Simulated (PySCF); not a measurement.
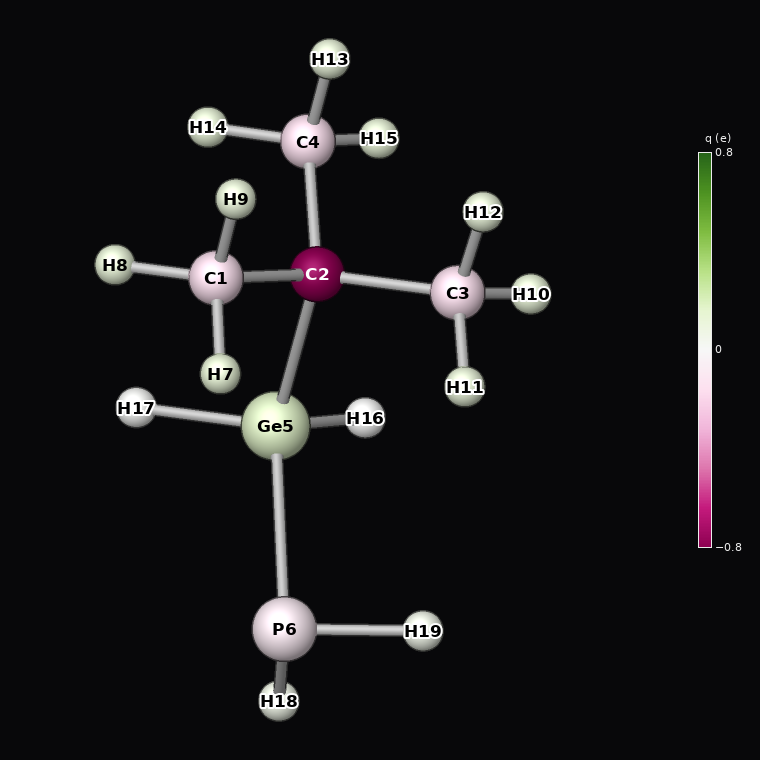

Atoms are coloured by their Mulliken charges. Computed geometry: GFN2-xTB optimisation. No frequency run is at hand to confirm it as a minimum. Method: PBE0/pcSseg-1, gas phase (PySCF 2.14.0).

List the Mulliken charges.

| atom | value (e) |
| --- | --- |
| C1 | −0.15 |
| C2 | −0.80 |
| C3 | −0.15 |
| C4 | −0.15 |
| Ge5 | 0.17 |
| P6 | −0.08 |
| H7 | 0.12 |
| H8 | 0.12 |
| H9 | 0.11 |
| H10 | 0.12 |
| H11 | 0.11 |
| H12 | 0.11 |
| H13 | 0.11 |
| H14 | 0.11 |
| H15 | 0.11 |
| H16 | 0.00 |
| H17 | 0.01 |
| H18 | 0.06 |
| H19 | 0.05 |

Mulliken values depend strongly on the basis set and can even reverse the polarity of a bond. The geometry is semi-empirical. Around Ge, P such bond lengths and angles can be off by a tenth of an ångström or more and by several degrees, and values that hang on the shape move with them.

Run time: the PBE0/pcSseg-1 NMR shielding run behind this (19 atoms in its input) took 68 s on one thread of Arm Neoverse N1, with a peak memory of 0.83 GiB. The host was shared with other jobs.
